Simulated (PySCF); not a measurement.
C5H5N, SMILES `c1ccncc1`.

Level of theory: PBE/def2-SVPD (PySCF), at a geometry from GFN2-xTB. No frequency check shows the geometry to be a minimum.

Coordinates in Å:

```
C1      -0.0024    1.3736    0.0000
C2      -1.1932    0.6649    0.0000
C3      -1.1321   -0.7208    0.0000
N4       0.0025   -1.3989    0.0000
C5       1.1345   -0.7170    0.0000
C6       1.1909    0.6689    0.0000
H7      -0.0043    2.4544    0.0000
H8      -2.1449    1.1736    0.0000
H9      -2.0334   -1.3205    0.0000
H10      2.0379   -1.3136    0.0000
H11      2.1409    1.1809    0.0000
```

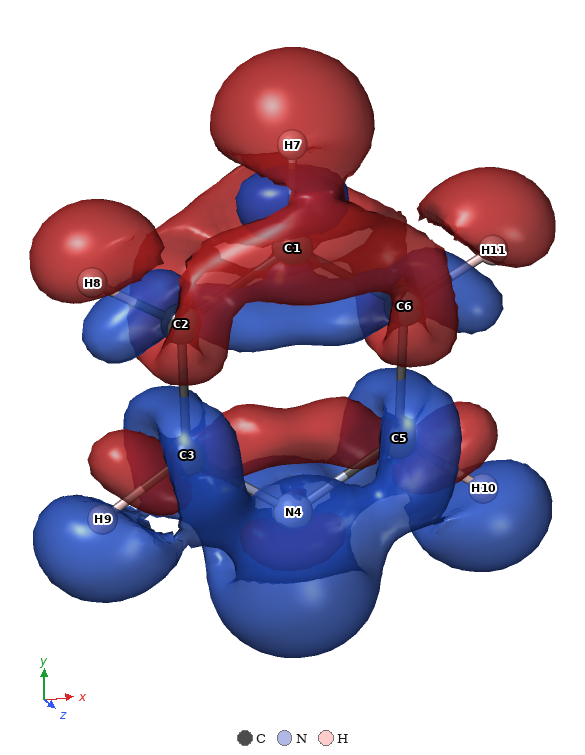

Change of the electron density in a uniform field of 0.41 V/Å, surfaces at ±0.003 e/Å³ (red: gain, blue: loss).

The field was applied in both directions; the picture shows the one opposite to the script's first.

Q: Along which Cartesian direction does the field point?

A: Along −y: electrons gather on the +y side, against the field.

Q: How large is the response?

A: The induced dipole is 1.45 D (along the field); α along this axis, from the fields in both directions, is 71 bohr³ (10.5 Å³).

Run time: the PySCF run behind this (11 atoms in its input) needed 51 s of wall time on one thread of Intel Xeon Platinum 8488C (Sapphire Rapids). The host was shared, so the time is rough.
